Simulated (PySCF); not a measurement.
**C$_{4}$H$_{7}$F$_{3}$OSi$_{2}$: density, localisation and related maps**

Input

```
{"job": {"kind": "nmr", "xc": "PBE0", "basis": "pcSseg-1"}, "charge": 0, "multiplicity": 1}
O     -0.417460    -1.892633     0.196207
C     -0.995209    -0.831543     0.143727
C     -0.358487     0.492977     0.256522
Si     0.869061     0.731214    -1.227617
C      2.313225     0.097897    -0.183765
Si     1.233949     0.416942     1.340402
C     -2.518949    -0.818104    -0.109443
F     -2.781817    -0.142876    -1.233616
F     -3.146619    -0.198281     0.893327
F     -3.008553    -2.036865    -0.224534
H     -1.073978     1.309873     0.415629
H      0.495602    -0.052696    -2.439956
H      0.967776     2.184106    -1.551332
H      2.425756    -0.988533    -0.334419
H      3.293128     0.586217    -0.265039
H      1.481140     1.770496     1.920703
H      1.202090    -0.617323     2.411546
```

Run with:

```sh
OMP_NUM_THREADS=1 python probes_run.py task.json out
```

Geometry: PBE0-D3(BJ)/def2-SVP.

The calculation used PBE0/pcSseg-1, SCF density, gas phase, non-relativistic in PySCF 2.14.0.

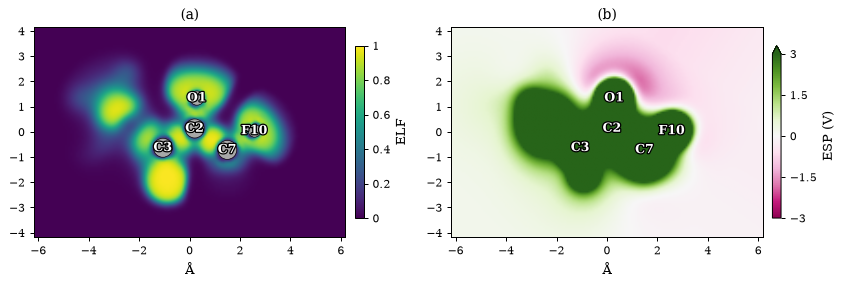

Figure 1. (a) electron localisation function; (b) molecular electrostatic potential on the plane of atoms C3, C2 and C7. Grey discs cover the atomic cores in the ELF map.

What does the map show?

Answer. Atoms in the plane: O, C and F. C–O (1.21 Å): the ELF peaks at about 0.85 between the atoms (a short, multiple covalent bond). C–F (1.32 Å): the ELF peaks at about 0.85 between the atoms: a shared but strongly polarised pair. C–C (1.47 Å): the ELF peaks at about 0.95 between the atoms, as expected for a shared electron pair. C–C (1.54 Å): the ELF peaks at about 1 between the atoms (localised, covalent bonding). The ELF also peaks beside F10 and O1, away from the bonds: lone-pair regions. In this plane, outside the dense part of the molecule, the potential is most negative (−1.8 V) near O1.

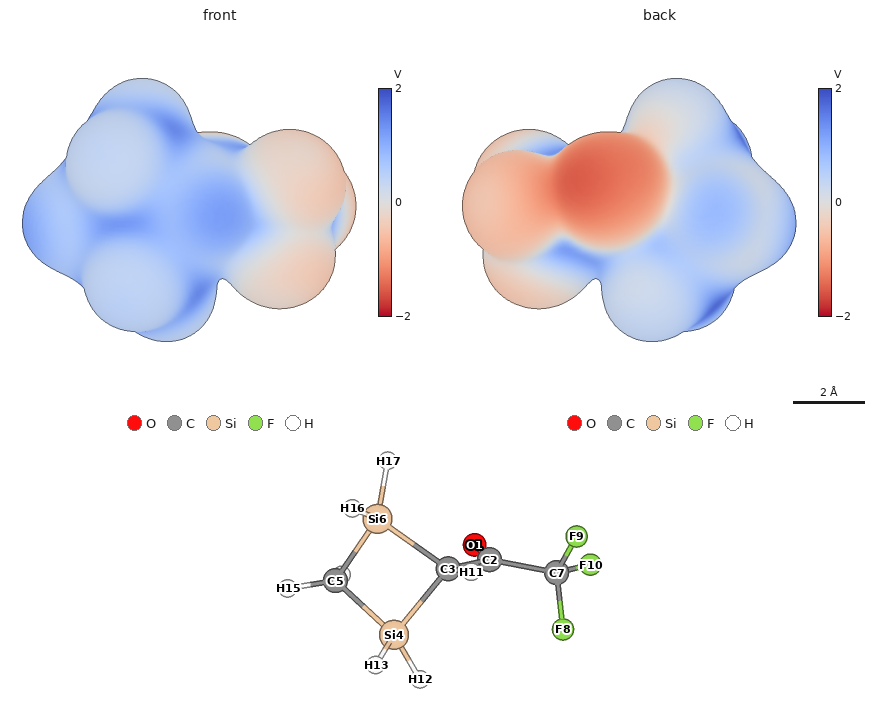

Figure 2. The molecular electrostatic potential painted on the density surface at 0.002 e/bohr³, seen from the front and from behind; red is negative and blue positive. The bare structure is drawn below in the same view.

Where is the surface potential most negative and most positive?

Answer. The most negative region (about −1.5 V) lies over O1, the most positive (about +1.5 V) over Si4 and Si6. O1 is a likely acceptor of a hydrogen bond.

How polar is the molecule by this calculation?

Answer. Its dipole moment is 3.16 D.

The PBE0/pcSseg-1 NMR shielding run behind this (17 atoms in its input) needed 98 s of wall time on one thread of Arm Neoverse N1, with a peak memory of 0.99 GiB. The host was shared with other jobs, which can slow a run.
